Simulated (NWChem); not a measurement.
## Energy and gradient calculation of C₂H₈Al (charge −1) (part 1 of 2)

The run: energy and gradient calculation of C₂H₈Al, charge −1, SMILES [CH3][AlH2-][CH3]. Method and program: HF/def2-SVP, RHF (NWChem 7.3.0).

The geometry comes from this level: GFN2-xTB.

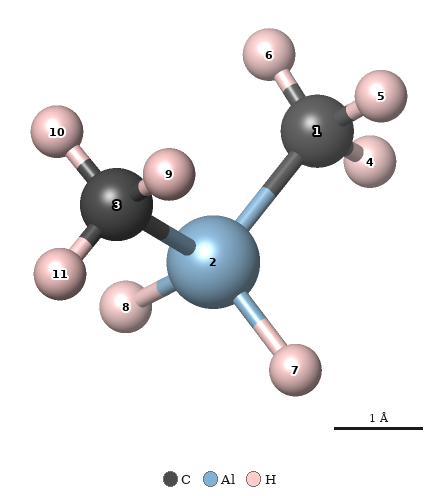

Fig. 1: The structure (ball-and-stick view, seen at a tilt; atoms are numbered from 1 in the order of the input). Sticks mark near contacts.

The input:
```
start c2h8al
title "C2H8Al hf"
memory stack 880 mb heap 220 mb global 1100 mb
charge -1

geometry units au noautosym nocenter noautoz
  C     -2.49056455     1.93974718    -0.81360269
  Al    -0.42498051    -1.32411220    -0.59558498
  C      2.87062626    -0.75640068     1.35015262
  H     -4.26004740     1.65286785    -1.86601006
  H     -1.52669084     3.50147354    -1.78855019
  H     -3.07195769     2.71385458     1.02496855
  H      0.23784093    -2.27965221    -3.42960725
  H     -2.08174120    -3.46768523     0.83336922
  H      4.14246864     0.64188327     0.48543285
  H      2.61103459    -0.12254874     3.31225526
  H      3.99399286    -2.49946516     1.48715777
end

basis spherical bse
  * library def2-SVP
end

scf
  singlet
  rhf
  thresh 1e-08
  maxiter 80
end

task scf gradient
```

Run on 1 thread of AMD EPYC (Zen 5), 16 GiB of memory available, shared host.

Command:
```bash
nwchem c2h8al.nw > c2h8al.out
```

What the program printed:
```
Northwest Computational Chemistry Package (NWChem) 7.3.0
             --------------------------------------------------------

           Job information
           ---------------

    nwchem branch   = 7.3.0
    use scalapack   = T
    input           = c2h8al.nw
    prefix          = c2h8al.
    data base       = ./c2h8al.db
    status          = startup
    nproc           =        1

           Memory information
           ------------------

    heap     =     28835838 doubles =      220.0 Mbytes
    stack    =    115343355 doubles =      880.0 Mbytes
    global   =    144179200 doubles =     1100.0 Mbytes (distinct from heap & stack)
    total    =    288358393 doubles =     2200.0 Mbytes
    verify   = yes
    hardfail = no

           Directory information
           ---------------------

  0 permanent = .
  0 scratch   = .

                                NWChem Input Module
                                -------------------

                                     C2H8Al hf
                                     ---------

                             Geometry "geometry" -> ""
                             -------------------------

 Output coordinates in a.u. (scale by  1.000000000 to convert to a.u.)

  No.       Tag          Charge          X              Y              Z
 ---- ---------------- ---------- -------------- -------------- --------------
    1 C                    6.0000    -2.49056455     1.93974718    -0.81360269
    2 Al                  13.0000    -0.42498051    -1.32411220    -0.59558498
    3 C                    6.0000     2.87062626    -0.75640068     1.35015262
    4 H                    1.0000    -4.26004740     1.65286785    -1.86601006
    5 H                    1.0000    -1.52669084     3.50147354    -1.78855019
    6 H                    1.0000    -3.07195769     2.71385458     1.02496855
    7 H                    1.0000     0.23784093    -2.27965221    -3.42960725
    8 H                    1.0000    -2.08174120    -3.46768523     0.83336922
    9 H                    1.0000     4.14246864     0.64188327     0.48543285
   10 H                    1.0000     2.61103459    -0.12254874     3.31225526
   11 H                    1.0000     3.99399286    -2.49946516     1.48715777

      Atomic Mass
      -----------

      C                 12.000000
      Al                26.981540
      H                  1.007825

 Effective nuclear repulsion energy (a.u.)     101.3125331465

            Nuclear Dipole moment (a.u.)
            ----------------------------
        X                 Y               Z
 ---------------- ---------------- ----------------
    -3.1994764800    -9.9726517000    -4.4642890100

            XYZ format geometry
            -------------------
    11
 geometry
 C                    -1.31795010     1.02647008    -0.43054003
 Al                   -0.22489002    -0.70069005    -0.31517002
 C                     1.51907011    -0.40027003     0.71447005
 H                    -2.25432016     0.87466006    -0.98745007
 H                    -0.80789006     1.85290014    -0.94646007
 H                    -1.62561012     1.43611010     0.54239004
 H                     0.12586001    -1.20634009    -1.81487013
 H                    -1.10161008    -1.83502013     0.44100003
 H                     2.19210016     0.33967002     0.25688002
 H                     1.38170010    -0.06485001     1.75277013
 H                     2.11353015    -1.32266010     0.78697006

 ==============================================================================
                                internuclear distances
 ------------------------------------------------------------------------------
       center one      |      center two      | atomic units |       a.u.
 ------------------------------------------------------------------------------
    2 Al               |   1 C                |     3.86871  |     3.86871
    3 C                |   2 Al               |     3.86901  |     3.86901
    4 H                |   1 C                |     2.07868  |     2.07868
    5 H                |   1 C                |     2.07812  |     2.07812
    6 H                |   1 C                |     2.07788  |     2.07788
    7 H                |   2 Al               |     3.06334  |     3.06334
    8 H                |   2 Al               |     3.06295  |     3.06295
    9 H                |   3 C                |     2.07859  |     2.07859
   10 H                |   3 C                |     2.07822  |     2.07822
   11 H                |   3 C                |     2.07822  |     2.07822
 ------------------------------------------------------------------------------
                         number of included internuclear distances:         10
 ==============================================================================

 ==============================================================================
                                 internuclear angles
 ------------------------------------------------------------------------------
        center 1       |       center 2       |       center 3       |  degrees
 ------------------------------------------------------------------------------
    2 Al               |   1 C                |   4 H                |   111.51
    2 Al               |   1 C                |   5 H                |   114.38
    2 Al               |   1 C                |   6 H                |   114.45
    4 H                |   1 C                |   5 H                |   105.13
    4 H                |   1 C                |   6 H                |   105.14
    5 H                |   1 C                |   6 H                |   105.36
    1 C                |   2 Al               |   3 C                |   111.06
    1 C                |   2 Al               |   7 H                |   109.06
    1 C                |   2 Al               |   8 H                |   109.14
    3 C                |   2 Al               |   7 H                |   109.07
    3 C                |   2 Al               |   8 H                |   109.20
    7 H                |   2 Al               |   8 H                |   109.29
    2 Al               |   3 C                |   9 H                |   114.25
    2 Al               |   3 C                |  10 H                |   114.40
    2 Al               |   3 C                |  11 H                |   111.75
    9 H                |   3 C                |  10 H                |   105.31
    9 H                |   3 C                |  11 H                |   105.12
   10 H                |   3 C                |  11 H                |   105.13
 ------------------------------------------------------------------------------
                            number of included internuclear angles:         18
 ==============================================================================

 Summary of "ao basis" -> "" (spherical)
 ------------------------------------------------------------------------------
       Tag                 Description            Shells   Functions and Types
 ---------------- ------------------------------  ------  ---------------------
 *                          def2-SVP                  on all atoms

                      Basis "ao basis" -> "ao basis" (spherical)
                      -----
  [basis functions not shown]

 Summary of "ao basis" -> "ao basis" (spherical)
 ------------------------------------------------------------------------------
       Tag                 Description            Shells   Functions and Types
 ---------------- ------------------------------  ------  ---------------------
 C                          def2-SVP                 6       14   3s2p1d
 Al                         def2-SVP                 8       18   4s3p1d
 H                          def2-SVP                 3        5   2s1p

                                 NWChem SCF Module
                                 -----------------

                                     C2H8Al hf

  ao basis        = "ao basis"
  functions       =    86
  atoms           =    11
  closed shells   =    17
  open shells     =     0
  charge          =  -1.00
  wavefunction    = RHF
  input vectors   = atomic
  output vectors  = ./c2h8al.movecs
  use symmetry    = F
  symmetry adapt  = F

 Summary of "ao basis" -> "ao basis" (spherical)
 ------------------------------------------------------------------------------
       Tag                 Description            Shells   Functions and Types
 ---------------- ------------------------------  ------  ---------------------
 C                          def2-SVP                 6       14   3s2p1d
 Al                         def2-SVP                 8       18   4s3p1d
 H                          def2-SVP                 3        5   2s1p

 Forming initial guess at       0.0s

      Superposition of Atomic Density Guess
      -------------------------------------

 Sum of atomic energies:        -321.03527033

 Renormalizing density from      33.00 to     34

      Non-variational initial energy
      ------------------------------

 Total energy =    -328.386388
 1-e energy   =    -661.284573
 2-e energy   =     231.585653
 HOMO         =      -0.038370
 LUMO         =       0.281863

 Starting SCF solution at       0.1s

 ----------------------------------------------
         Quadratically convergent ROHF

 Convergence threshold     :          1.000E-08
 Maximum no. of iterations :           80
 Final Fock-matrix accuracy:          1.000E-10
 ----------------------------------------------

              iter       energy          gnorm     gmax       time
             ----- ------------------- --------- --------- --------
                 1     -322.1248546805  9.24D-01  2.65D-01      0.4
                 2     -322.1819774392  2.05D-01  5.89D-02      0.7
                 3     -322.1859634424  1.00D-02  3.26D-03      1.4
                 4     -322.1859751732  3.64D-05  1.17D-05      2.6
                 5     -322.1859751735  4.96D-10  2.15D-10      4.6

       Final RHF  results
       ------------------

         Total SCF energy =   -322.185975173463
      One-electron energy =   -652.264234802079
      Two-electron energy =    228.765726482072
 Nuclear repulsion energy =    101.312533146544

        Time for solution =      4.5s

             Final eigenvalues
             -----------------

              1
    1  -58.1887
    2  -11.0076
    3  -11.0076
    4   -4.6221
    5   -2.9406
    6   -2.9402
    7   -2.9399
    8   -0.7178
    9   -0.7084
   10   -0.3509
   11   -0.3497
   12   -0.3405
   13   -0.3396
   14   -0.3380
   15   -0.1923
   16   -0.1921
   17   -0.1905
   18    0.3202
   19    0.3342
   20    0.3758
   21    0.3926
   22    0.4216
   23    0.4252
   24    0.4281
   25    0.4437
   26    0.4442
   27    0.4550

                       ROHF Final Molecular Orbital Analysis
                       -------------------------------------

 Vector    8  Occ=2.000000D+00  E=-7.178057D-01
              MO Center=  1.2D-01,  3.9D-01,  1.8D-01, r^2= 4.4D+00
   Bfn.  Coefficient  Atom+Function         Bfn.  Coefficient  Atom+Function
  ----- ------------  ---------------      ----- ------------  ---------------
     2      0.319761   1 C  s                34      0.319077   3 C  s
     1     -0.168430   1 C  s                33     -0.168061   3 C  s

 Vector    9  Occ=2.000000D+00  E=-7.083625D-01
              MO Center=  1.3D-01,  4.0D-01,  1.8D-01, r^2= 4.5D+00
   Bfn.  Coefficient  Atom+Function         Bfn.  Coefficient  Atom+Function
  ----- ------------  ---------------      ----- ------------  ---------------
     2      0.320383   1 C  s                34     -0.321069   3 C  s
     1     -0.169282   1 C  s                33      0.169636   3 C  s
```

Cost: the NWChem run behind this (11 atoms in its input) needed 6 s of wall time on one thread of AMD EPYC 9R45 (Zen 5). The machine was shared, so the time is rough.
